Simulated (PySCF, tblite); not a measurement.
# C₂H₇P: changes of charge, part 2 of 2

tblite 0.8.0 and PySCF 2.14.0. Atoms count from 0.

### 10 Relaxing the molecule at PBE0-D3(BJ)/def2-SVP

This step treats C₂H₇P+ (doublet), labelled `C[PH+]C` (the label fixes atoms and charge, not where charge and spin sit).

What the job is given:

```
{"job": {"xc": "PBE0", "basis": "def2-SVP", "d3": "d3bj", "grid": 1, "kind": "geom"}, "charge": 1, "multiplicity": 2}
C      1.454723     0.231576    -0.085789
P      0.160563    -0.504418     0.944056
C     -1.471762     0.158174     0.526285
H      2.437700    -0.144328     0.196955
H      1.456921     1.318484     0.008908
H      1.270893    -0.028837    -1.131932
H      0.165955    -1.893102     0.788051
H     -2.241668    -0.258225     1.175275
H     -1.711267    -0.103875    -0.508000
H     -1.486777     1.244726     0.623273
```

The program printed:

```text
step   0  E = -421.08081486  max force = 0.017775
step   1  E = -421.08296420  max force = 0.002301
step   2  E = -421.08305244  max force = 0.001277
step   3  E = -421.08306140  max force = 0.000644
step   4  E = -421.08306291  max force = 0.000370
optimisation converged
```

Run time: 22 s. Hardware: 1 thread of Arm Neoverse N1, shared host.

Relaxation path:

```csv
step,energy from step 0 (eV),largest force component (eV/Å)
0,0.0000,0.9140
1,-0.0585,0.1183
2,-0.0609,0.0657
3,-0.0611,0.0331
4,-0.0612,0.0190
```

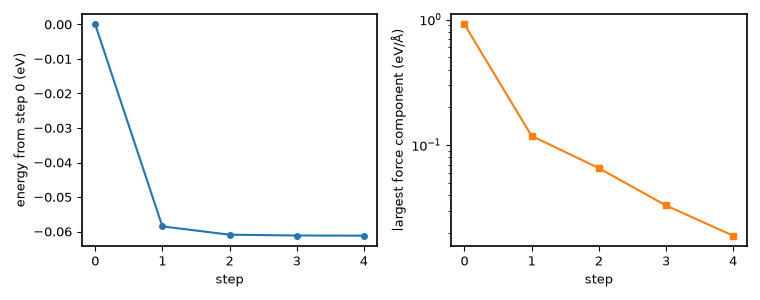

Energy and largest force along the relaxation.

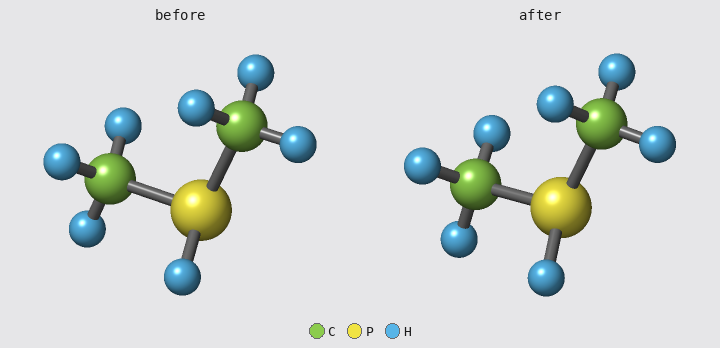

The geometry before (left) and after (right).

Distances of close pairs at the start and the end, largest changes first:

```csv
bond,before (Å),after (Å),change (Å)
P1–C2,1.811,1.790,-0.020
C0–P1,1.810,1.791,-0.020
P1–H6,1.397,1.413,+0.015
C2–H8,1.094,1.105,+0.012
C0–H5,1.094,1.105,+0.012
C2–H7,1.090,1.100,+0.011
C0–H3,1.090,1.100,+0.010
C0–H4,1.091,1.100,+0.009
```

The end geometry stands in the next job.

```csv
at the end point,value
point group (found at 0.08 Å tolerance),Cs
"rotational constants (GHz, main isotopes)","21.378, 6.237, 5.240"
⟨S²⟩,0.753
```

### 11 Harmonic vibrations (C₂H₇P+ (doublet), C[PH+]C): PBE0-D3(BJ)/def2-SVP

What the job is given:

```
{"job": {"xc": "PBE0", "basis": "def2-SVP", "d3": "d3bj", "grid": 2, "kind": "hessian"}, "charge": 1, "multiplicity": 2}
C      1.502458     0.223871    -0.001602
P      0.096346    -0.499721     0.838459
C     -1.511943     0.173784     0.431889
H      2.431367    -0.223744     0.381856
H      1.517314     1.311195     0.165274
H      1.419080     0.018202    -1.084350
H      0.110684    -1.910562     0.769753
H     -2.272669    -0.277719     1.086126
H     -1.750971    -0.064148    -0.620643
H     -1.504000     1.265122     0.570250
```

The program printed:

```text
coarse grid: 8136 points
cycle   1  E = -421.0062040726  dE =  3.285e-01  |g| = 2.154e-01  |ddm| = 2.061e+00
cycle   2  E = -421.0090616621  dE = -2.858e-03  |g| = 2.082e-01  |ddm| = 5.215e-01
cycle   3  E = -421.0342201042  dE = -2.516e-02  |g| = 2.211e-02  |ddm| = 2.440e-01
cycle   4  E = -421.0344916181  dE = -2.715e-04  |g| = 9.465e-03  |ddm| = 2.995e-02
cycle   5  E = -421.0345493508  dE = -5.773e-05  |g| = 1.341e-03  |ddm| = 1.269e-02
cycle   6  E = -421.0345519448  dE = -2.594e-06  |g| = 5.597e-04  |ddm| = 3.126e-03
final grid: 71952 points
cycle   7  E = -421.0830687081  dE = -1.173e-05  |g| = 4.475e-03  |ddm| = 1.266e-02
cycle   8  E = -421.0830660598  dE =  2.648e-06  |g| = 5.012e-03  |ddm| = 8.356e-03
cycle   9  E = -421.0830793715  dE = -1.331e-05  |g| = 1.365e-04  |ddm| = 4.527e-03
cycle  10  E = -421.0830793871  dE = -1.555e-08  |g| = 5.015e-05  |ddm| = 2.513e-04
cycle  11  E = -421.0830793900  dE = -2.909e-09  |g| = 1.722e-05  |ddm| = 9.997e-05
cycle  12  E = -421.0830793903  dE = -3.334e-10  |g| = 5.501e-06  |ddm| = 3.716e-05
cycle  13  E = -421.0830793904  dE = -3.195e-11  |g| = 1.637e-06  |ddm| = 1.290e-05
converged SCF energy = -421.0830793904

mode    cm-1
  1     134.9
  2     159.3
  3     229.9
  4     501.1
  5     700.9
  6     710.6
  7     772.6
  8     817.4
  9     930.2
 10     968.6
 11    1018.6
 12    1288.9
 13    1303.0
 14    1384.1
 15    1396.4
 16    1396.8
 17    1413.1
 18    2512.9
 19    3041.5
 20    3045.5
 21    3159.7
 22    3161.6
 23    3196.4
 24    3197.3
ZPE 217.967  H(298)-E 234.693  G(298)-E 144.012 kJ/mol  S 304.15 J/(mol K)
```

It took 3.4 min on 1 thread of Arm Neoverse N1, shared host; peak memory 1.4 GiB.

Zero-point energy 217.97 kJ/mol (xTB gave 210.04).

### 12 Single point (C₂H₇P): wB97X-D3(BJ)/ma-def2-TZVP

Geometry: PBE0-D3(BJ)/def2-SVP, that of another charge or spin state.

Settings changed since step 11:

```diff
@@ -1,2 +1,2 @@
-{"job": {"xc": "PBE0", "basis": "def2-SVP", "d3": "d3bj", "grid": 2, "kind": "hessian"}, "charge": 1, "multiplicity": 2}
+{"job": {"kind": "sp", "xc": "wB97X", "basis": "ma-def2-TZVP", "d3": "d3bj", "grid": 2}, "charge": 0, "multiplicity": 1}
 C      1.502458     0.223871    -0.001602
```

The program printed:

```text
coarse grid: 8136 points
cycle   1  E = -421.8506468898  dE =  1.421e-01  |g| = 2.018e-01  |ddm| = 2.051e+00
cycle   2  E = -421.8636551113  dE = -1.301e-02  |g| = 6.902e-02  |ddm| = 2.790e-01
cycle   3  E = -421.8649237476  dE = -1.269e-03  |g| = 2.304e-02  |ddm| = 1.091e-01
cycle   4  E = -421.8650933493  dE = -1.696e-04  |g| = 6.592e-03  |ddm| = 3.411e-02
cycle   5  E = -421.8651093455  dE = -1.600e-05  |g| = 1.688e-03  |ddm| = 1.345e-02
cycle   6  E = -421.8651107606  dE = -1.415e-06  |g| = 4.765e-04  |ddm| = 6.353e-03
final grid: 71952 points
cycle   7  E = -421.8593955585  dE = -2.429e-05  |g| = 2.296e-03  |ddm| = 2.426e-02
cycle   8  E = -421.8593963588  dE = -8.003e-07  |g| = 1.531e-03  |ddm| = 2.606e-03
cycle   9  E = -421.8593968570  dE = -4.982e-07  |g| = 1.375e-04  |ddm| = 9.931e-04
cycle  10  E = -421.8593968665  dE = -9.483e-09  |g| = 4.321e-05  |ddm| = 3.088e-04
converged SCF energy = -421.8593968665
```

Run time: 6.4 s. Hardware: 1 thread of Arm Neoverse N1, shared host; peak memory 0.57 GiB.

### 13 Single point (C₂H₇P+ (doublet), C[PH+]C): wB97X-D3(BJ)/ma-def2-TZVP

Geometry: PBE0-D3(BJ)/def2-SVP.

Settings changed since step 12:

```diff
@@ -1,2 +1,2 @@
-{"job": {"kind": "sp", "xc": "wB97X", "basis": "ma-def2-TZVP", "d3": "d3bj", "grid": 2}, "charge": 0, "multiplicity": 1}
+{"job": {"kind": "sp", "xc": "wB97X", "basis": "ma-def2-TZVP", "d3": "d3bj", "grid": 2}, "charge": 1, "multiplicity": 2}
 C      1.502458     0.223871    -0.001602
```

The program printed:

```text
final grid: 71952 points
cycle   1  E = -421.5759610522  dE = -3.430e-02  |g| = 1.332e-01  |ddm| = 4.129e-01
cycle   2  E = -421.5822547835  dE = -6.294e-03  |g| = 7.644e-02  |ddm| = 1.798e-01
cycle   3  E = -421.5845192704  dE = -2.264e-03  |g| = 5.380e-03  |ddm| = 5.669e-02
cycle   4  E = -421.5845673645  dE = -4.809e-05  |g| = 2.185e-03  |ddm| = 1.135e-02
cycle   5  E = -421.5845775243  dE = -1.016e-05  |g| = 7.206e-04  |ddm| = 5.581e-03
cycle   6  E = -421.5845783018  dE = -7.775e-07  |g| = 3.136e-04  |ddm| = 1.297e-03
cycle   7  E = -421.5845784464  dE = -1.445e-07  |g| = 6.890e-05  |ddm| = 7.697e-04
cycle   8  E = -421.5845784541  dE = -7.778e-09  |g| = 1.758e-05  |ddm| = 2.106e-04
converged SCF energy = -421.5845784541
```

Run time: 12 s. Hardware: 1 thread of Arm Neoverse N1, shared host; peak memory 0.61 GiB.

### 14 Single point (C2H7P): wB97X-D3(BJ)/ma-def2-TZVP in acetonitrile

Geometry: PBE0-D3(BJ)/def2-SVP.

What the job is given:

```
{"job": {"kind": "sp", "xc": "wB97X", "basis": "ma-def2-TZVP", "d3": "d3bj", "grid": 2, "solvent": "acetonitrile"}, "charge": 0, "multiplicity": 1}
C      1.380237     0.206434    -0.068172
P      0.210781    -0.429103     1.222814
C     -1.401194     0.141158     0.505297
H      2.382321    -0.212209     0.108456
H      1.457722     1.300214     0.029686
H      1.068862    -0.034051    -1.096242
H      0.144752    -1.776814     0.748322
H     -2.231410    -0.321867     1.059388
H     -1.510809    -0.093882    -0.564483
H     -1.483746     1.230988     0.637072
```

The program printed:

```text
final grid: 71952 points
cycle   1  E = -421.8934552343  dE = -4.645e-04  |g| = 8.856e-03  |ddm| = 9.998e-02
cycle   2  E = -421.8935207783  dE = -6.554e-05  |g| = 3.870e-03  |ddm| = 3.843e-02
cycle   3  E = -421.8935335748  dE = -1.280e-05  |g| = 1.878e-03  |ddm| = 1.720e-02
cycle   4  E = -421.8935364441  dE = -2.869e-06  |g| = 4.819e-04  |ddm| = 9.705e-03
cycle   5  E = -421.8935366309  dE = -1.867e-07  |g| = 1.427e-04  |ddm| = 2.501e-03
cycle   6  E = -421.8935366438  dE = -1.294e-08  |g| = 3.957e-05  |ddm| = 5.647e-04
cycle   7  E = -421.8935366452  dE = -1.379e-09  |g| = 7.218e-06  |ddm| = 1.968e-04
converged SCF energy = -421.8935366452
```

It took 7.4 s on 1 thread of Arm Neoverse N1, shared host; peak memory 0.62 GiB.

### 15 Single point (C2H7P+ (doublet), C[PH+]C): wB97X-D3(BJ)/ma-def2-TZVP in acetonitrile

Geometry: PBE0-D3(BJ)/def2-SVP.

What the job is given:

```
{"job": {"kind": "sp", "xc": "wB97X", "basis": "ma-def2-TZVP", "d3": "d3bj", "grid": 2, "solvent": "acetonitrile"}, "charge": 1, "multiplicity": 2}
C      1.502458     0.223871    -0.001602
P      0.096346    -0.499721     0.838459
C     -1.511943     0.173784     0.431889
H      2.431367    -0.223744     0.381856
H      1.517314     1.311195     0.165274
H      1.419080     0.018202    -1.084350
H      0.110684    -1.910562     0.769753
H     -2.272669    -0.277719     1.086126
H     -1.750971    -0.064148    -0.620643
H     -1.504000     1.265122     0.570250
```

The program printed:

```text
final grid: 71952 points
cycle   1  E = -421.6810348456  dE = -6.619e-04  |g| = 9.282e-03  |ddm| = 8.362e-02
cycle   2  E = -421.6810955965  dE = -6.075e-05  |g| = 4.024e-03  |ddm| = 2.633e-02
cycle   3  E = -421.6811052248  dE = -9.628e-06  |g| = 1.076e-03  |ddm| = 5.476e-03
cycle   4  E = -421.6811070221  dE = -1.797e-06  |g| = 3.295e-04  |ddm| = 4.001e-03
cycle   5  E = -421.6811072540  dE = -2.319e-07  |g| = 1.331e-04  |ddm| = 1.078e-03
cycle   6  E = -421.6811073036  dE = -4.960e-08  |g| = 6.042e-05  |ddm| = 3.984e-04
cycle   7  E = -421.6811073109  dE = -7.319e-09  |g| = 1.777e-05  |ddm| = 1.360e-04
converged SCF energy = -421.6811073109
```

Wall time 11 s (1 thread of Arm Neoverse N1, shared host); peak memory 0.63 GiB.

### 16 Changes of charge: wB97X-D3(BJ)/ma-def2-TZVP

This step combines the energies above: geometries from PBE0-D3(BJ)/def2-SVP, zero-point and thermal terms from PBE0-D3(BJ)/def2-SVP.

What the job is given:

```
{"job": {"kind": "rx", "dirs": [1], "geom": {"xc": "PBE0", "basis": "def2-SVP", "d3": "d3bj", "grid": 1}, "hess": 1, "level": {"xc": "wB97X", "basis": "ma-def2-TZVP", "d3": "d3bj", "solvents": ["acetonitrile"]}}, "charge": 0, "multiplicity": 1}
C      1.380237     0.206434    -0.068172
P      0.210781    -0.429103     1.222814
C     -1.401194     0.141158     0.505297
H      2.382321    -0.212209     0.108456
H      1.457722     1.300214     0.029686
H      1.068862    -0.034051    -1.096242
H      0.144752    -1.776814     0.748322
H     -2.231410    -0.321867     1.059388
H     -1.510809    -0.093882    -0.564483
H     -1.483746     1.230988     0.637072
```

Output (the driver's rows laid out field by field):

```text
ionisation and electron attachment, wB97X-D3(BJ)/ma-def2-TZVP // PBE0-D3(BJ)/def2-SVP

row 1
  change                  oxidation
  charge                  1
  multiplicity            2
  vertical_ev             9.0859
  vertical_s2             0.752
  formula                 C2H7P
  smiles                  C[PH+]C
  kept                    yes
  pieces                  1
  point_group             Cs
  adiabatic_electronic_ev 8.3059
  adiabatic_ev            8.2823
  free_energy_ev          8.2555
  s2                      0.753
  bonds_moved             1 2 1.854 1.79; 0 1 1.854 1.791; 1 6 1.43 1.413
  spin_on                 1 P 0.893
  charge_moved            1 P 0.564; 6 H 0.104
  vertical_back_ev        7.4782
  relaxation_parent_ev    0.8278
  relaxation_ion_ev       0.78
  reorganisation_ev       1.6078
  solution                solvent acetonitrile, absolute_potential_v 5.73, solvation_parent_kj -9.77, solvation_ion_kj -253.44
```

It took 6.7 min on 1 thread of Arm Neoverse N1, shared host; peak memory 0.63 GiB.

Energy taken up on oxidation, or given off on reduction (eV; adiabatic with zero-point energy):

```csv
change,product,vertical,adiabatic,free energy,reorganisation,⟨S²⟩
oxidation (multiplicity 2),C[PH+]C,9.09,8.28,8.26,1.61,0.75
```

On oxidation to multiplicity 2 charge changes most on P1 (+0.56 e), H6 (+0.10 e); the spin sits on P1 (0.89); the bond P1–C2 goes from 1.854 to 1.790 Å; the absolute potential is 5.73 V in acetonitrile.

### 17 Outcome

This closing draws on all 2 parts.

| quantity | value |
| --- | --- |
| strongest single infrared mode (GFN2-xTB) | 2242 cm⁻¹, 229 km/mol |
| zero-point energy (GFN2-xTB) | 51.6 kcal/mol |
| point group | Cs |
| rotational constants (main isotopes) | 15.98, 6.95, 5.37 GHz |
| ionisation energy (wB97X-D3(BJ)/ma-def2-TZVP) | vertical 9.09 eV, adiabatic 8.28 eV |

In words: All 24 modes are real, so the xTB geometry is a minimum. The strongest single mode, at 2242 cm⁻¹, moves mainly H6. GFN2-xTB is a fitted tight-binding method: band positions and strengths are rough. Its intensities can rank the bands wrongly. Over 3 steps the energy fell by 0.036 eV; of the close pairs, P1–H6 changed most, 1.403 to 1.430 Å (PBE0/def2-SVP). At wB97X-D3(BJ)/ma-def2-TZVP, relaxation with the zero-point term after oxidation moves the energy taken up from 9.09 eV (vertical) to 8.28 eV (adiabatic, with zero-point energy).
